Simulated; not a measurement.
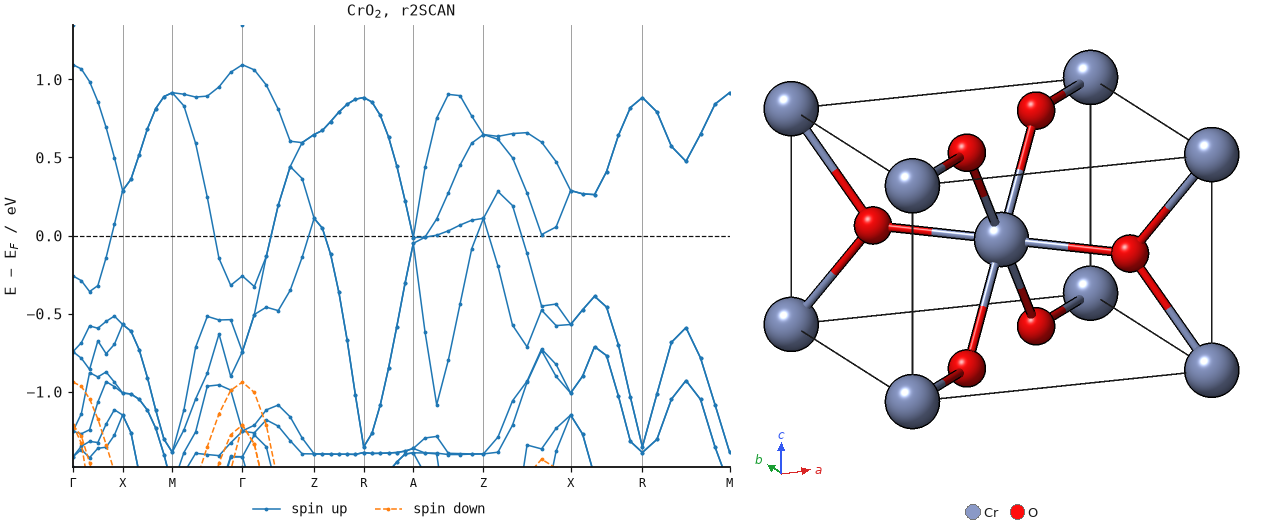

Band structure, beside the structure. Energies are counted from the Fermi level. The path runs straight from each named point to the next. The path has few k points, so lines between them are rough.

The material is CrO2, space group P4_2/mnm (No. 136), 6 atoms in the cell, a structure borrowed from another compound.

Computed with an electronic-structure code: DFT with r2SCAN, PAW plane waves, spin-polarised, 5×5×8 k mesh, 500 eV cutoff, Fermi-Dirac smearing of 0.1 eV.

**Metal or insulator? Look at both spins.**

A half-metal: spin-up bands cross the Fermi level, while the spin-down bands leave a gap of 2.68 eV along the path around it. The cell's moment is 4.0 μB, a whole number as a half-metal requires.

**Which levels at Γ lie nearest to the Fermi level?**

At Γ the nearest levels lie 0.26 eV below and 1.09 eV above the Fermi level.

The structure was built from a prototype or by substitution, so it need not be a known phase. The cell is at −16 GPa in this functional.

Run time: the run behind this (6 atoms in its input) took 87 s of wall time on one thread (processor not recorded). The program was a development build.
